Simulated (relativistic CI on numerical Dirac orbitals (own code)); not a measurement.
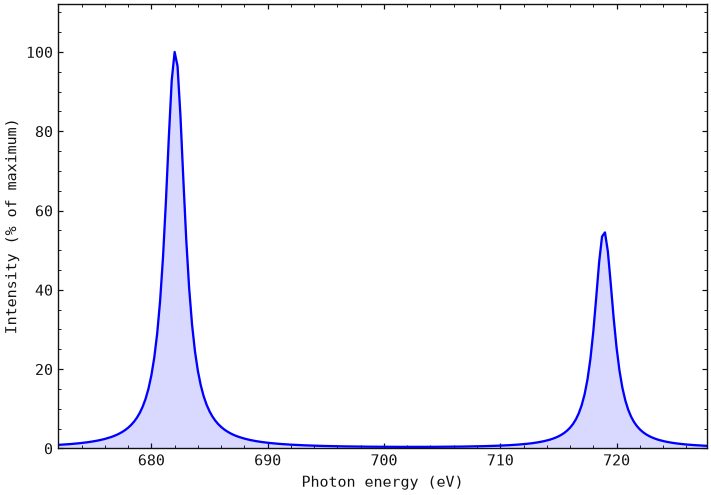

N₄,₅ X-ray absorption of Th⁴⁺ (thorium, Z = 90), [Rn], in a field of D3d symmetry with B20 = −2,020, B40 = 2,160, B43 = −5,090, B60 = 2,430, B63 = −2,140, B66 = −1,530 cm⁻¹ (Wybourne parameters). Multiplet model: relativistic Dirac–Coulomb–Breit theory, one configuration a step, Slater integrals scaled by 0.8, 300 K, Voigt broadening (Lorentzian 1.8 eV, Gaussian 0.5 eV full widths), computed with a radial Dirac CI code.

**Describe the spectrum.**

The main maxima lie at 682.0 eV (100) and 718.9 eV (54), heights in % of the largest; the centroid is at 695.0 eV. The lower edge holds 0.65 of the intensity (branching ratio, edges parted at 701 eV), and the core spin-orbit splitting of the orbitals is 37.9 eV. The ground state has S = 0.00.

Caveat: free-ion energies, so absolute edge positions are off by a few eV from solids.
